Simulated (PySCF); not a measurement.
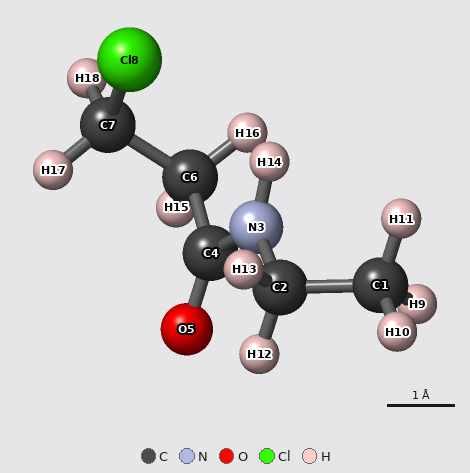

*The structure as given in the input (ball-and-stick view, seen at a tilt; atoms are numbered from 1 in the order of the input).*

C₅H₁₀ClNO: spin–spin coupling calculation

System: C₅H₁₀ClNO.
Method: KT2/3-21G indirect spin-spin coupling, non-relativistic, gas phase (PySCF 2.14.0).

The geometry comes from this level: GFN2-xTB. Figures and captions count atoms from 1; the log counts them from 0 in places.

Input file
```
{"job": {"kind": "j", "xc": "KT2", "basis": "3-21G"}, "charge": 0, "multiplicity": 1}
C     -2.845840    -0.165508    -0.088410
C     -1.639224     0.764261    -0.120675
N     -0.407462     0.015573    -0.229745
C      0.501314     0.233668    -1.197642
O      0.364489     1.053682    -2.080288
C      1.747319    -0.647116    -1.090260
C      2.743463    -0.070805    -0.094394
Cl     2.154616    -0.227642     1.584245
H     -2.881658    -0.767676    -0.992817
H     -3.760208     0.417142    -0.021162
H     -2.793553    -0.829346     0.772257
H     -1.681260     1.422083    -0.991353
H     -1.616027     1.379413     0.786304
H     -0.193164    -0.630465     0.514587
H      2.223661    -0.662731    -2.072372
H      1.475713    -1.665396    -0.808250
H      2.905799     0.991715    -0.275985
H      3.693262    -0.604535    -0.135215
```

The first line tells a small driver script what to run in PySCF; the rest is the geometry in Å.

Machine: 1 CPU thread, shared host.

Launched with:
```bash
OMP_NUM_THREADS=1 python <driver script> task.json out
```

Log
```
coarse grid: 15408 points
cycle   1  E = -791.3127749235  dE =  5.584e-01  |g| = 9.338e-01  |ddm| = 4.106e+00
cycle   2  E = -789.8796491367  dE =  1.433e+00  |g| = 2.566e+00  |ddm| = 5.829e+00
cycle   3  E = -791.4551731960  dE = -1.576e+00  |g| = 4.178e-01  |ddm| = 5.320e+00
cycle   4  E = -791.4911154166  dE = -3.594e-02  |g| = 2.042e-01  |ddm| = 7.126e-01
cycle   5  E = -791.4995956419  dE = -8.480e-03  |g| = 6.880e-02  |ddm| = 2.487e-01
cycle   6  E = -791.5006666326  dE = -1.071e-03  |g| = 1.508e-02  |ddm| = 8.684e-02
cycle   7  E = -791.5007222861  dE = -5.565e-05  |g| = 4.034e-03  |ddm| = 2.002e-02
cycle   8  E = -791.5007265150  dE = -4.229e-06  |g| = 6.714e-04  |ddm| = 7.053e-03
final grid: 143712 points
cycle   9  E = -791.4665968844  dE = -1.016e-04  |g| = 1.679e-02  |ddm| = 4.619e-02
cycle  10  E = -791.4663225365  dE =  2.743e-04  |g| = 3.886e-02  |ddm| = 6.385e-02
cycle  11  E = -791.4666435971  dE = -3.211e-04  |g| = 8.431e-03  |ddm| = 5.160e-02
cycle  12  E = -791.4666601164  dE = -1.652e-05  |g| = 1.117e-03  |ddm| = 1.028e-02
cycle  13  E = -791.4666604665  dE = -3.501e-07  |g| = 2.625e-04  |ddm| = 1.711e-03
cycle  14  E = -791.4666604839  dE = -1.736e-08  |g| = 4.918e-05  |ddm| = 4.175e-04
cycle  15  E = -791.4666604844  dE = -4.875e-10  |g| = 2.023e-05  |ddm| = 6.689e-05
```

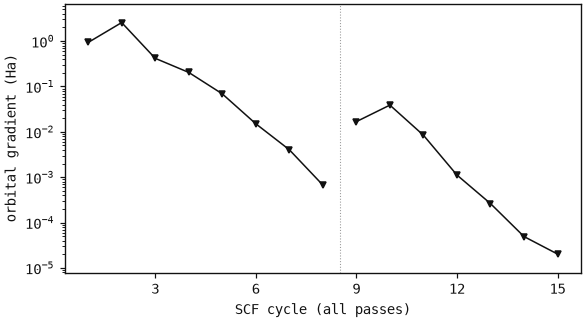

*Convergence of the self-consistent field: orbital gradient against the SCF cycle. The dotted line marks the change from a coarse to the final integration grid.*

The first 8 cycles use a coarse grid, the final grid takes over at cycle 9, and the field converges after 15 cycles in all.

```
converged SCF energy = -791.4666604844

Indirect spin-spin couplings (Hz)
  i      j    bonds     total        FC       PSO       DSO        SD
  0 C    1 C    1     24.999    24.908    -0.111     0.203         -
  0 C    2 N    2     -0.389    -0.481     0.084    -0.014     0.023
  0 C    3 C    3      0.957     0.964     0.026    -0.034         -
  0 C    4 O    4     -0.238    -0.285     0.027     0.020         -
  0 C    5 C    4     -0.209    -0.191     0.018    -0.035         -
  0 C    8 H    1    100.275    98.492     1.033     0.749         -
  0 C    9 H    1     96.438    94.622     1.103     0.713         -
  0 C   10 H    1     98.015    96.146     1.114     0.755         -
  0 C   11 H    2     -3.261    -3.218     0.096    -0.139         -
  0 C   12 H    2     -1.084    -1.033     0.111    -0.162         -
  0 C   13 H    3      0.303     0.228     0.062     0.014         -
  0 C   17 H    6     -0.160    -0.042     0.086    -0.204         -
  1 C    2 N    1     -8.137    -7.788     0.101    -0.121    -0.330
  1 C    3 C    2     -0.691    -0.502    -0.197     0.009         -
  1 C    4 O    3     -0.209    -0.541     0.340    -0.008         -
  1 C    5 C    3      0.743     0.783     0.022    -0.062         -
  1 C    6 C    4     -0.203    -0.183     0.017    -0.037         -
  1 C    8 H    2     -4.318    -4.320     0.097    -0.095         -
  1 C    9 H    2     -1.018    -1.058     0.149    -0.109         -
  1 C   10 H    2     -4.322    -4.296     0.079    -0.104         -
  1 C   11 H    1    108.613   107.037     0.482     1.094         -
  1 C   12 H    1    106.706   105.026     0.631     1.049         -
  1 C   13 H    2      1.673     1.832     0.130    -0.289         -
  1 C   14 H    4      0.902     1.108     0.109    -0.316         -
  2 N    3 C    1     -8.365   -10.388     2.200    -0.158    -0.019
  2 N    4 O    2      0.400     1.718    -2.156    -0.008     0.847
  2 N    5 C    2     -7.029    -7.154     0.129    -0.021     0.017
  2 N    6 C    3      0.142     0.170    -0.010    -0.010    -0.008
  2 N    8 H    3     -0.729    -0.731     0.034    -0.056     0.024
  2 N    9 H    3     -4.967    -5.071    -0.036     0.147    -0.008
  2 N   10 H    3     -0.855    -0.780    -0.026    -0.053     0.004
  2 N   11 H    2      1.218     1.379    -0.123    -0.035    -0.003
  2 N   12 H    2      0.736     0.825    -0.091    -0.008     0.010
  2 N   13 H    1    -63.872   -61.343    -1.927    -0.626     0.025
  2 N   14 H    3     -1.018    -1.124    -0.042     0.151    -0.002
  2 N   15 H    3      0.334     0.381     0.040    -0.101     0.014
  2 N   17 H    4     -0.378    -0.453    -0.052     0.117     0.010
  3 C    4 O    1     24.248    15.892     8.526    -0.170         -
  3 C    5 C    1     32.477    32.724    -0.592     0.344         -
  3 C    6 C    2     -2.517    -2.489    -0.128     0.100         -
  3 C    9 H    4      0.247     0.422     0.087    -0.262         -
  3 C   10 H    4     -0.389    -0.257     0.056    -0.188         -
  3 C   11 H    3      2.551     2.782    -0.463     0.232         -
  3 C   12 H    3      1.745     1.971    -0.005    -0.221         -
  3 C   13 H    2      2.490     3.560    -0.873    -0.198         -
  3 C   14 H    2     -4.652    -4.694    -0.172     0.214         -
  3 C   15 H    2     -3.171    -3.307    -0.084     0.220         -
  3 C   16 H    3      2.426     2.155    -0.097     0.369         -
  3 C   17 H    3      6.560     6.675     0.135    -0.250         -
  4 O    5 C    2     -1.314    -1.914     0.589     0.011         -
  4 O    6 C    3     -0.559    -0.501    -0.067     0.009         -
  4 O   11 H    4      0.303     0.263     0.293    -0.253         -
  4 O   12 H    4     -0.407    -0.700     0.184     0.108         -
  4 O   13 H    3      2.391     0.685     1.321     0.385         -
  4 O   14 H    3     -0.242    -0.466     0.270    -0.047         -
  4 O   15 H    3     -0.631    -1.038     0.168     0.239         -
  5 C    6 C    1     21.224    21.476    -0.517     0.264         -
  5 C    9 H    5      0.345     0.464     0.103    -0.222         -
  5 C   11 H    4     -0.549    -0.402     0.098    -0.245         -
  5 C   12 H    4     -0.340    -0.208     0.101    -0.233         -
  5 C   13 H    3     -0.078    -0.278    -0.116     0.316         -
  5 C   14 H    1    107.831   105.898     0.851     1.081         -
  5 C   15 H    1    103.265   101.192     0.930     1.143         -
  5 C   16 H    2     -1.541    -1.562     0.010     0.011         -
  5 C   17 H    2     -1.992    -1.988     0.020    -0.024         -
  6 C   12 H    5      0.477     0.539     0.027    -0.089         -
  6 C   14 H    2      1.096     0.877     0.184     0.035         -
  6 C   15 H    2     -5.124    -5.164     0.012     0.027         -
  6 C   16 H    1    116.204   114.900     0.221     1.083         -
  6 C   17 H    1    114.720   113.403     0.275     1.042         -
  8 H    9 H    2    -14.636   -13.251     1.083    -2.468         -
  8 H   10 H    2    -13.520   -12.223     1.055    -2.352         -
  8 H   11 H    3      3.154     3.314     0.032    -0.192         -
  8 H   12 H    3      9.627    11.244     1.089    -2.707         -
  8 H   13 H    4     -0.443    -0.160     0.131    -0.414         -
  8 H   14 H    6     -0.230    -0.001     0.159    -0.387         -
  8 H   16 H    7     -0.373     0.003     0.290    -0.666         -
  8 H   17 H    7     -0.396     0.006     0.283    -0.684         -
  9 H   10 H    2    -14.608   -13.251     1.107    -2.464         -
  9 H   11 H    3      2.060     2.280     0.085    -0.306         -
  9 H   12 H    3      1.182     1.407     0.126    -0.352         -
  9 H   13 H    4     -1.390    -0.530     0.628    -1.488         -
  9 H   14 H    6     -0.387     0.135     0.384    -0.906         -
  9 H   15 H    6     -0.459    -0.041     0.312    -0.730         -
  9 H   16 H    7     -0.380     0.004     0.283    -0.666         -
  9 H   17 H    7     -0.528    -0.021     0.341    -0.847         -
 10 H   11 H    3     10.411    12.023     1.025    -2.637         -
 10 H   12 H    3      3.095     3.336     0.118    -0.359         -
 10 H   13 H    4      0.722    -0.185    -0.599     1.506         -
 10 H   14 H    6     -0.482    -0.024     0.328    -0.787         -
 10 H   16 H    7     -0.385     0.001     0.243    -0.630         -
 10 H   17 H    7     -0.418    -0.001     0.242    -0.660         -
 11 H   12 H    2    -14.001   -13.175     0.868    -1.693         -
 11 H   13 H    3      7.675     9.696     1.204    -3.225         -
 11 H   14 H    5     -0.686    -0.090     0.391    -0.987         -
 11 H   15 H    5     -0.626     0.008     0.435    -1.068         -
 11 H   16 H    6     -0.158     0.000     0.106    -0.265         -
 11 H   17 H    6     -0.666    -0.023     0.429    -1.072         -
 12 H   13 H    3      0.920     1.190     0.124    -0.394         -
 12 H   14 H    5     -0.894    -0.135     0.521    -1.279         -
 12 H   15 H    5     -0.151     0.417     0.389    -0.957         -
 12 H   17 H    6     -0.499     0.134     0.330    -0.963         -
 13 H   14 H    4     -0.617     0.230     0.653    -1.499         -
 13 H   15 H    4      1.110    -0.352    -0.940     2.402         -
 13 H   16 H    5     -0.397     0.012     0.179    -0.589         -
 13 H   17 H    5     -0.610    -0.034     0.308    -0.885         -
 14 H   15 H    2    -14.090   -13.386     0.972    -1.676         -
 14 H   16 H    3      0.922     0.952     0.191    -0.221         -
 14 H   17 H    3      2.973     2.812    -0.006     0.167         -
 15 H   16 H    3      9.661    11.077     1.043    -2.459         -
 15 H   17 H    3      2.526     2.577     0.172    -0.223         -
 16 H   17 H    2    -12.020   -11.197     0.978    -1.801         -
```

Summary

| quantity | value |
| --- | --- |
| outcome | converged |
| total energy | −791.466660 hartree |
| HOMO | −5.31 eV |
| LUMO | −0.10 eV |
| dipole moment | 1.79 D |
| wall time | 41 s |
| peak memory | 0.49 GiB |

Remarks

Settings chosen away from the usual ones: KT2/3-21G.

Hardware used: one thread of Intel Xeon at 2.5 GHz. The machine was shared with other jobs.
